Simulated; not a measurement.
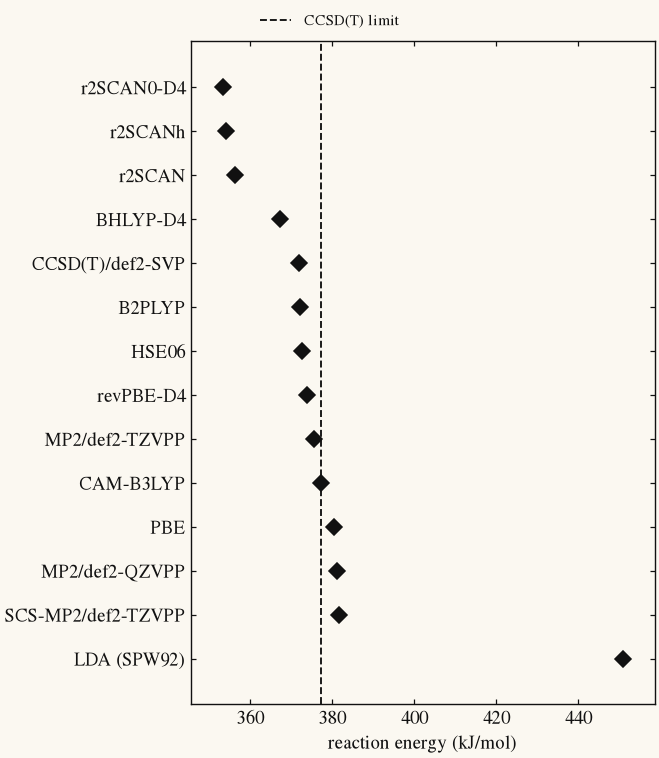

Electronic reaction energy of CH₇NO₂Si (CO[SiH](N)O) → CH₂ ([CH2]) [triplet] + SiNH₅O₂ (N[SiH](O)O) (SMILES in brackets) at several levels (functionals in def2-TZVPP unless a basis is named), isolated molecules at PBE0-D4 triple-zeta geometries, minima by their frequencies, no zero-point or thermal terms. The line is frozen-core CCSD(T) at the basis limit (MP2 extrapolated from triple and quadruple zeta, plus CCSD(T) less MP2 in a smaller set). B2PLYP holds a correlation term that converges slowly with the basis, so part of the distance to the limit is basis error. No dispersion term is added to r2SCANh, r2SCAN, B2PLYP, HSE06, CAM-B3LYP and PBE. The distance of CCSD(T)/def2-SVP, MP2/def2-TZVPP, MP2/def2-QZVPP and SCS-MP2/def2-TZVPP to the limit includes basis error. The limit lies 9.1 kJ/mol from CCSD(T)/def2-TZVPP, so the line itself is uncertain by a part of that.

Question: What do zero-point energy and temperature add?

Answer: Zero-point change −28.2 kJ/mol; at 298.15 K and 1 bar the CCSD(T) limit plus thermal terms gives an enthalpy of reaction of 354.3 and a free energy of 310.0 kJ/mol (harmonic PBE0-D4 modes, ideal gas).

Question: Give the values.

Answer:
```tsv
level	kJ/mol	less CCSD(T) limit
r2SCAN0-D4	353.3	−24.0
r2SCANh	354.1	−23.2
r2SCAN	356.3	−21.1
BHLYP-D4	367.3	−10.0
CCSD(T)/def2-SVP	372.0	−5.3
B2PLYP	372.3	−5.1
HSE06	372.8	−4.6
revPBE-D4	374.0	−3.3
MP2/def2-TZVPP	375.7	−1.7
CAM-B3LYP	377.4	0.0
PBE	380.5	3.2
MP2/def2-QZVPP	381.1	3.7
SCS-MP2/def2-TZVPP	381.7	4.3
LDA (SPW92)	450.8	73.5
CCSD(T) limit	377.3	0.0
```

Note: one conformer of each flexible molecule; other spin states of the triplet species weren't compared here.
